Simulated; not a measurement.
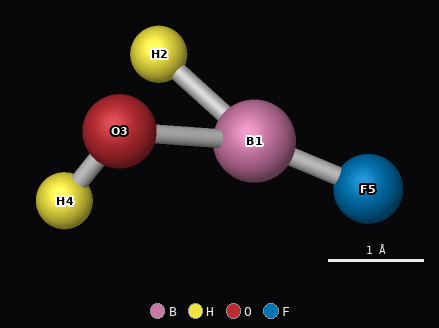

*The structure as given in the input (ball-and-stick view, seen at a tilt; atoms are numbered from 1 in the order of the input).*

Bond lengths as drawn: B–F 1.32 Å, B–H 1.39 Å, B–O 1.61 Å and H–O 1.01 Å.

**Geometry relaxation, with input and output: BH$_{2}$OF**

The run: geometry relaxation of BH$_{2}$OF. Method and program: RKS B3LYP-D4/def2-SVP.

The input holds or restrains some coordinates. It belongs to a series of runs on one base structure; here: pulled along the bonds that form and break, towards end A. Figures and captions count atoms from 1; the log counts them from 0 in places.

### Log
```
The last accepted step is kept in [file] (removed where the run ends without a failure and the disk answers)
Engine: dft, aarch64-unknown-linux-gnu
Functional definition: B3LYP
  parameter a0 = 0.2
  parameter ax = 0.72
  parameter ac = 0.81
  exchange = (1 - a0 - ax)*slater_x + ax*b88_x + a0*exact_x
  correlation = (1 - ac)*vwn_rpa_c + ac*lyp_c
559 factors; integrals over basis functions are off by at most 3.5e-4 eV
mean field evaluation 1: about -5461.3061 eV, gradient 5.2e1 eV
mean field evaluation 2: about -5437.8963 eV, gradient 1.2e2 eV
mean field evaluation 4: about -5466.0608 eV, gradient 8.4e0 eV
mean field evaluation 8: about -5466.1658 eV, gradient 3.0e-1 eV
mean field evaluation 16: about -5466.1660 eV, gradient 1.8e-5 eV
mean field -5466.16603446 eV, -200.8778966658 hartree, gradient 1.8e-5 eV, S^2 0.000000; 0 other end points of the search recorded, 0 dependent functions left out
the calculation of the forces begins
reference -5466.16622155 eV, -200.8779035413 hartree; 12, 12 occupied and 40, 40 virtual orbitals, 559 factors
relax step   1: F+E_penalty+E_count = -5466.23464708 eV  Δ(F+E_penalty+E_count) = +0.000e0 eV  max|allowed force component| = 5.439e0 eV/Å  E_restraint = 11.47771038 eV  max|allowed force component, restraints' pulls added| = 2.429e1 eV/Å  Δτ_max = 0.0000 Å  (25 SCF iters, accepted)
  distance H 1 - O 2 = 1.3822 Å
  distance B 0 - H 1 = 1.3900 Å
  distance B 0 - O 2 = 1.6100 Å
these checks for a lower state are left out or cut short: starts, cluster_reference, orbital_swaps, neighbouring_geometries, increment
559 factors; integrals over basis functions are off by at most 4.1e-4 eV
mean field -5468.20474199 eV, -200.9528177860 hartree, gradient 7.2e-5 eV, S^2 0.000000; 0 other end points of the search recorded, 0 dependent functions left out
the calculation of the forces begins
reference -5468.20492459 eV, -200.9528244962 hartree; 12, 12 occupied and 40, 40 virtual orbitals, 559 factors
relax step   2: F+E_penalty+E_count = -5468.27183131 eV  Δ(F+E_penalty+E_count) = -2.037e0 eV  max|allowed force component| = 3.716e0 eV/Å  E_restraint = 4.26638683 eV  max|allowed force component, restraints' pulls added| = 1.441e1 eV/Å  Δτ_max = 0.1949 Å  (28 SCF iters, accepted)
  distance H 1 - O 2 = 1.7214 Å
  distance B 0 - H 1 = 1.3091 Å
  distance B 0 - O 2 = 1.5875 Å
these checks for a lower state are left out or cut short: starts, cluster_reference, orbital_swaps, neighbouring_geometries, increment
559 factors; integrals over basis functions are off by at most 4.2e-4 eV
mean field -5469.72710715 eV, -201.0087636737 hartree, gradient 5.8e-5 eV, S^2 0.000000; 0 other end points of the search recorded, 0 dependent functions left out
the calculation of the forces begins
reference -5469.72728270 eV, -201.0087701248 hartree; 12, 12 occupied and 40, 40 virtual orbitals, 559 factors
relax step   3: F+E_penalty+E_count = -5469.79334306 eV  Δ(F+E_penalty+E_count) = -1.522e0 eV  max|allowed force component| = 5.379e0 eV/Å  E_restraint = 1.28611625 eV  max|allowed force component, restraints' pulls added| = 9.015e0 eV/Å  Δτ_max = 0.1992 Å  (28 SCF iters, accepted)
  distance H 1 - O 2 = 1.9277 Å
  distance B 0 - H 1 = 1.2455 Å
  distance B 0 - O 2 = 1.4644 Å
these checks for a lower state are left out or cut short: starts, cluster_reference, orbital_swaps, neighbouring_geometries, increment
559 factors; integrals over basis functions are off by at most 4.5e-4 eV
mean field evaluation 32: about -5470.6923 eV, gradient 2.5e-2 eV
mean field -5470.69226872 eV, -201.0442327070 hartree, gradient 4.4e-5 eV, S^2 0.000000; 0 other end points of the search recorded, 0 dependent functions left out
the calculation of the forces begins
reference -5470.69244429 eV, -201.0442391593 hartree; 12, 12 occupied and 40, 40 virtual orbitals, 559 factors
relax step   4: F+E_penalty+E_count = -5470.75914386 eV  Δ(F+E_penalty+E_count) = -9.658e-1 eV  max|allowed force component| = 2.348e0 eV/Å  E_restraint = 0.05446941 eV  max|allowed force component, restraints' pulls added| = 3.998e0 eV/Å  Δτ_max = 0.1944 Å  (28 SCF iters, accepted)
  distance H 1 - O 2 = 2.1892 Å
  distance B 0 - H 1 = 1.2465 Å
  distance B 0 - O 2 = 1.4120 Å
these checks for a lower state are left out or cut short: starts, cluster_reference, orbital_swaps, neighbouring_geometries, increment
559 factors; integrals over basis functions are off by at most 4.3e-4 eV
mean field -5471.11457278 eV, -201.0597520951 hartree, gradient 1.3e-5 eV, S^2 0.000000; 0 other end points of the search recorded, 0 dependent functions left out
the calculation of the forces begins
reference -5471.11474288 eV, -201.0597583461 hartree; 12, 12 occupied and 40, 40 virtual orbitals, 559 factors
relax step   5: F+E_penalty+E_count = -5471.18124809 eV  Δ(F+E_penalty+E_count) = -4.221e-1 eV  max|allowed force component| = 1.868e0 eV/Å  E_restraint = 0.01937667 eV  max|allowed force component, restraints' pulls added| = 1.680e0 eV/Å  Δτ_max = 0.1247 Å  (26 SCF iters, accepted)
  distance H 1 - O 2 = 2.2088 Å
  distance B 0 - H 1 = 1.2067 Å
  distance B 0 - O 2 = 1.3782 Å
these checks for a lower state are left out or cut short: starts, cluster_reference, orbital_swaps, neighbouring_geometries, increment
559 factors; integrals over basis functions are off by at most 3.6e-4 eV
mean field -5471.44213469 eV, -201.0717897730 hartree, gradient 4.7e-5 eV, S^2 0.000000; 0 other end points of the search recorded, 0 dependent functions left out
the calculation of the forces begins
reference -5471.44230469 eV, -201.0717960207 hartree; 12, 12 occupied and 40, 40 virtual orbitals, 559 factors
relax step   6: F+E_penalty+E_count = -5471.50845293 eV  Δ(F+E_penalty+E_count) = -3.272e-1 eV  max|allowed force component| = 1.070e0 eV/Å  E_restraint = 0.02075252 eV  max|allowed force component, restraints' pulls added| = 5.645e-1 eV/Å  Δτ_max = 0.1995 Å  (27 SCF iters, accepted)
  distance H 1 - O 2 = 2.2247 Å
  distance B 0 - H 1 = 1.1909 Å
  distance B 0 - O 2 = 1.3758 Å
these checks for a lower state are left out or cut short: starts, cluster_reference, orbital_swaps, neighbouring_geometries, increment
559 factors; integrals over basis functions are off by at most 4.5e-4 eV
mean field -5471.55957612 eV, -201.0761056660 hartree, gradient 4.6e-5 eV, S^2 0.000000; 0 other end points of the search recorded, 0 dependent functions left out
the calculation of the forces begins
reference -5471.55974609 eV, -201.0761119124 hartree; 12, 12 occupied and 40, 40 virtual orbitals, 559 factors
relax step   7: F+E_penalty+E_count = -5471.62579553 eV  Δ(F+E_penalty+E_count) = -1.173e-1 eV  max|allowed force component| = 1.053e0 eV/Å  E_restraint = 0.02495883 eV  max|allowed force component, restraints' pulls added| = 2.152e-1 eV/Å  Δτ_max = 0.1769 Å  (28 SCF iters, accepted)
  distance H 1 - O 2 = 2.2217 Å
  distance B 0 - H 1 = 1.1892 Å
  distance B 0 - O 2 = 1.3709 Å
these checks for a lower state are left out or cut short: starts, cluster_reference, orbital_swaps, neighbouring_geometries, increment
559 factors; integrals over basis functions are off by at most 4.5e-4 eV
mean field -5471.56519373 eV, -201.0763121093 hartree, gradient 4.7e-5 eV, S^2 0.000000; 0 other end points of the search recorded, 0 dependent functions left out
the calculation of the forces begins
reference -5471.56536380 eV, -201.0763183593 hartree; 12, 12 occupied and 40, 40 virtual orbitals, 559 factors
relax step   8: F+E_penalty+E_count = -5471.63142922 eV  Δ(F+E_penalty+E_count) = -5.634e-3 eV  max|allowed force component| = 1.041e0 eV/Å  E_restraint = 0.02910477 eV  max|allowed force component, restraints' pulls added| = 3.298e-2 eV/Å  Δτ_max = 0.0136 Å  (23 SCF iters, accepted)
  distance H 1 - O 2 = 2.2242 Å
  distance B 0 - H 1 = 1.1910 Å
  distance B 0 - O 2 = 1.3683 Å
559 factors; integrals over basis functions are off by at most 4.5e-4 eV
mean field evaluation 64: about -5471.5495 eV, gradient 3.4e0 eV
```

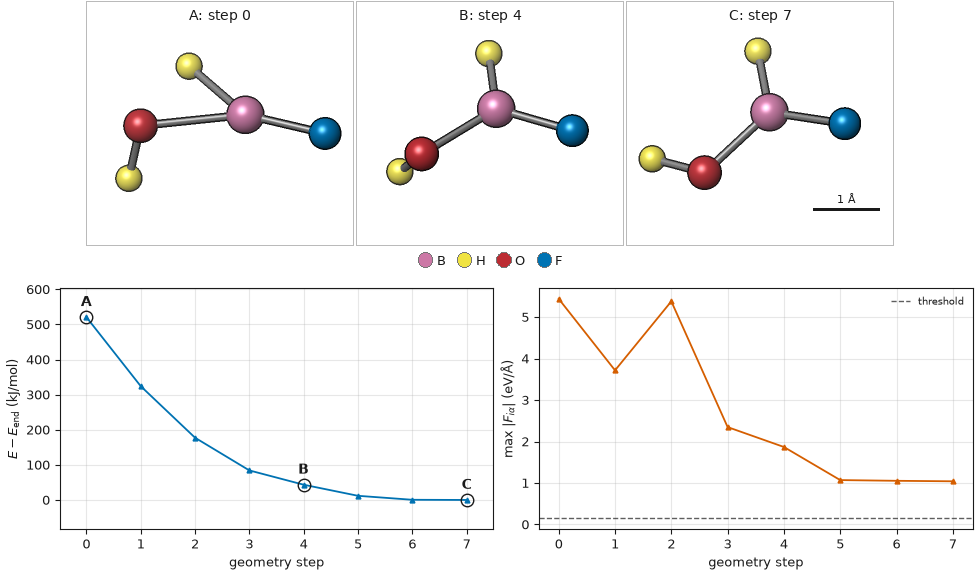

*Frames of the restrained relaxation (ball-and-stick view, seen at a tilt) above the curves, on which the letters mark them (the first geometry is step 0 here and step 1 in the log).*

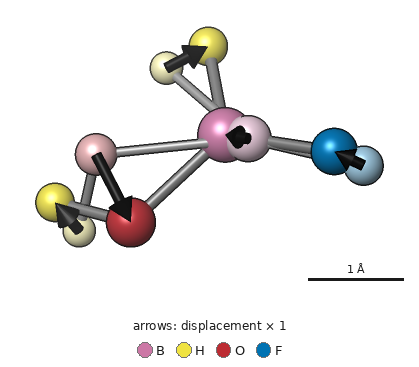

*Start (faint) and end (solid) with the displacements as black arrows, at true length (ball-and-stick view, seen at a tilt). The two geometries are laid on each other by the best rigid fit.*

The atom that moves furthest after the best rigid fit is O3 (0.81 Å). Largest moves by element: O 0.81 Å, H 0.51 Å, F 0.34 Å, B 0.31 Å. Among the contacts that change: B1–O3 1.610 → 1.368 Å, B1–H2 1.390 → 1.191 Å, O3–H4 1.010 → 0.965 Å. Among the angles that change: H2–B1–O3 54.3° → 120.5°, O3–B1–F5 155.0° → 118.1°, H2–B1–F5 150.7° → 121.3°. The energy falls by 520.7 kJ/mol in 7 geometry steps. Largest force component: 5.4 eV/Å at the start, 1 eV/Å at the end. (Atoms are counted from 1 in the order of the input.)

```
mean field -5471.56519373 eV, -201.0763121093 hartree, gradient 4.7e-5 eV, S^2 0.000000; 1 other end points of the search recorded, 0 dependent functions left out
the calculation of the forces begins
reference -5471.56536380 eV, -201.0763183593 hartree; 12, 12 occupied and 40, 40 virtual orbitals, 559 factors
Total energy: -5471.63159929 eV, -201.0787524689 hartree
Atom 0 at     0.228292    -0.084868     0.181330 Å, force     1.040938    -0.261937    -0.646833 eV/Å
Atom 1 at     0.182135    -0.124185     1.370818 Å, force    -0.234169     0.047158     0.417861 eV/Å
Atom 2 at     1.389630    -0.379576    -0.479512 Å, force    -0.808453     0.215544     0.238069 eV/Å
Atom 3 at     2.105585    -0.605213     0.126127 Å, force     0.006638    -0.002234    -0.002697 eV/Å
Atom 4 at    -0.831342     0.241942    -0.536963 Å, force    -0.004954     0.001470    -0.006399 eV/Å
Dipole moment:     0.347020    -0.111058     0.330718 e Å
```

### Trajectory as extended XYZ (Å, eV, eV/Å), 8 frames, from step=1 to step=8
```
5
Properties=species:S:1:pos:R:3:forces:R:3 step=1 energy=-5466.23465
B     0.0000    0.0000    0.0000    1.6289   0.4003   5.4389
H     0.7099    0.0000    1.1951   -4.1617   0.1875   0.6371
O     1.6038    0.0000    0.1408    0.6064  -1.5870  -4.8252
H     1.9037   -0.9519   -0.0141   -0.0304   1.1760  -0.1060
F    -1.1431    0.0000   -0.6600    1.9568  -0.1769  -1.1449
5
Properties=species:S:1:pos:R:3:forces:R:3 step=2 energy=-5468.27183
B     0.0587    0.0074    0.0755    3.6318  -0.1901   2.9511
H     0.5412    0.0067    1.2925   -3.7160   0.1891  -0.1027
O     1.6427   -0.0030   -0.0303   -2.2963  -1.0058  -3.2303
H     1.9131   -0.9589   -0.0250   -0.2005   0.9486  -0.1777
F    -1.0814   -0.0041   -0.6508    2.5809   0.0582   0.5596
5
Properties=species:S:1:pos:R:3:forces:R:3 step=3 energy=-5469.79334
B     0.1837   -0.0429    0.0784    5.3793   0.9515   4.6859
H     0.3636    0.0193    1.3093   -2.2637  -0.3234   0.0944
O     1.6303    0.0041   -0.1438   -2.8249   0.5628  -2.8780
H     1.8127   -0.9213   -0.0421    0.9901  -1.1909   0.2083
F    -0.9160   -0.0110   -0.5400   -1.2808   0.0000  -2.1106
5
Properties=species:S:1:pos:R:3:forces:R:3 step=4 energy=-5470.75914
B     0.2718    0.0536    0.1242    2.3480  -0.7647   2.3272
H     0.2306   -0.0388    1.3666   -0.5152   0.2771  -0.5175
O     1.6055    0.0005   -0.3366   -1.8353  -2.1494   0.0196
H     1.8247   -0.9371    0.0194    0.1758   2.1780  -0.6774
F    -0.8583   -0.0302   -0.5119   -0.1733   0.4590  -1.1519
5
Properties=species:S:1:pos:R:3:forces:R:3 step=5 energy=-5471.18125
B     0.2725    0.0171    0.1765    1.8681  -0.4644   0.7811
H     0.2136   -0.0516    1.3799   -0.3788   0.0853   0.1464
O     1.5215   -0.0665   -0.4000   -0.8952  -0.8643   0.1516
H     1.8692   -0.8711    0.0416    0.5778   0.7505  -0.1958
F    -0.8025    0.0202   -0.5362   -1.1719   0.4929  -0.8833
5
Properties=species:S:1:pos:R:3:forces:R:3 step=6 energy=-5471.50845
B     0.2512   -0.0489    0.1768    1.0270  -0.1025  -0.6508
H     0.2027   -0.0883    1.3661   -0.2448  -0.0980   0.4430
O     1.4559   -0.2092   -0.4681   -1.0703  -0.4690   0.4814
H     2.0082   -0.7506    0.1186    0.3047   0.4409  -0.1630
F    -0.8436    0.1451   -0.5317   -0.0167   0.2286  -0.1107
5
Properties=species:S:1:pos:R:3:forces:R:3 step=7 energy=-5471.62580
B     0.2303   -0.0838    0.1777    1.0528  -0.2619  -0.7219
H     0.1890   -0.1246    1.3655   -0.2356   0.0410   0.4693
O     1.3957   -0.3749   -0.4830   -1.0212   0.2552   0.2229
H     2.0955   -0.6082    0.1348    0.1435  -0.0277   0.0467
F    -0.8362    0.2395   -0.5331    0.0604  -0.0066  -0.0171
5
Properties=species:S:1:pos:R:3:forces:R:3 step=8 energy=-5471.63143
B     0.2283   -0.0849    0.1813    1.0409  -0.2619  -0.6468
H     0.1821   -0.1242    1.3708   -0.2342   0.0472   0.4179
O     1.3896   -0.3796   -0.4795   -0.8085   0.2155   0.2381
H     2.1056   -0.6052    0.1261    0.0066  -0.0022  -0.0027
F    -0.8313    0.2419   -0.5370   -0.0050   0.0015  -0.0064
```

This output came from the following input.

### The input
```yaml
crystal:
  periodic: [false, false, false]
  atoms:
    - { symbol: B, position_ang: [0.0, 0.0, 0.0] }
    - { symbol: H, position_ang: [0.7099, 0.0, 1.1951] }
    - { symbol: O, position_ang: [1.6038, 0.0, 0.1408] }
    - { symbol: H, position_ang: [1.9037, -0.9519, -0.0141] }
    - { symbol: F, position_ang: [-1.1431, 0.0, -0.66] }
basis:
  gaussian: { orbitals: def2-SVP }
hamiltonian:
  xc: b3lyp
  dispersion: d4
relax:
  f_tol: 0.15
  max_steps: 25
  restrain:
    - { distance: [1, 2], at: 2.21, k: 30.0 }
    - { distance: [0, 1], at: 1.19, k: 30.0 }
    - { distance: [0, 2], at: 1.41, k: 30.0 }
```

Command:
```bash
dft run input.yaml --threads 1 --pin off --max-ram 2048MiB --backend cpu --events-out ev --progress --plain --runs-dir out
```

### Key numbers

```tsv
quantity	value
outcome	converged under the restraints of the input
total energy	−5471.6316 eV
mean-field energy	−5471.5654 eV
largest force (length of the vector) at the end, held atoms and coordinates included	1.253 eV/Å
hardware	1 thread of Arm Neoverse V2, 24 GiB of memory available, shared host
wall time	8.4 s
peak memory	0.12 GiB
```
